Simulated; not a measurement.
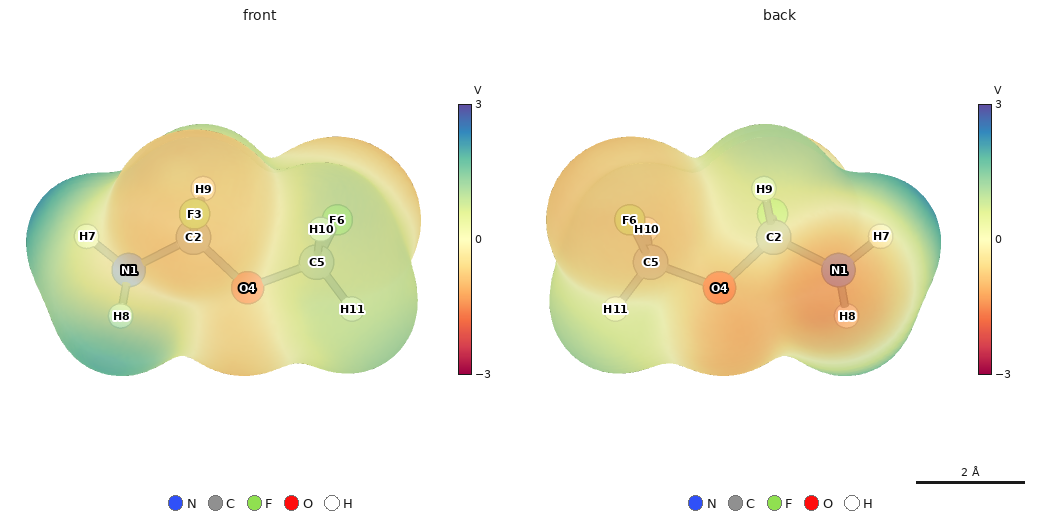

Figure 1: C2H5F2NO. The molecular electrostatic potential painted on the density surface at 0.002 e/bohr³, seen from the front and from behind; the colour scale runs from red (negative) to blue (positive).

Geometry: PBE0-D4/def2-TZVP.

These are results of RKS PBE0-D4/def2-TZVPP, not measurements.

Input

```
crystal:
  periodic: [false, false, false]
  atoms:
    - {symbol: N, position_ang: [-0.004132, -1.846916, -0.470830]}
    - {symbol: C, position_ang: [0.279977, -0.620889, 0.130346]}
    - {symbol: F, position_ang: [1.605468, -0.200414, -0.083092]}
    - {symbol: O, position_ang: [-0.552668, 0.328073, -0.435869]}
    - {symbol: C, position_ang: [-0.489215, 1.581956, 0.133424]}
    - {symbol: F, position_ang: [-1.098155, 1.580868, 1.367329]}
    - {symbol: H, position_ang: [0.588856, -2.583263, -0.117523]}
    - {symbol: H, position_ang: [0.065246, -1.787627, -1.478638]}
    - {symbol: H, position_ang: [0.174063, -0.673332, 1.217423]}
    - {symbol: H, position_ang: [0.542231, 1.912913, 0.279579]}
    - {symbol: H, position_ang: [-1.046171, 2.251931, -0.521550]}
basis:
  gaussian: {orbitals: def2-TZVPP}
hamiltonian: {xc: pbe0, dispersion: d4}
output: {orbitals: {seedname: orbitals}}
```

Command:

```sh
dft run in.yaml --threads 4 --pin off --events-out ev --progress --plain --max-ram 10444MiB
```

> Which sites attract a positive test charge, and which a negative one?

A positive charge is drawn to the negative regions and a negative charge to the positive ones. The most negative region (about −1.4 V) lies over N1, the most positive (about +2.1 V) over H7. N1 is a likely acceptor of a hydrogen bond.

Cost: the PBE0-D4/def2-TZVPP single point behind this (11 atoms in its input) took 2.3 s (wall time) on 4 threads of Intel Xeon Platinum 8488C. The host was shared, so the time is rough. The program was a development build.
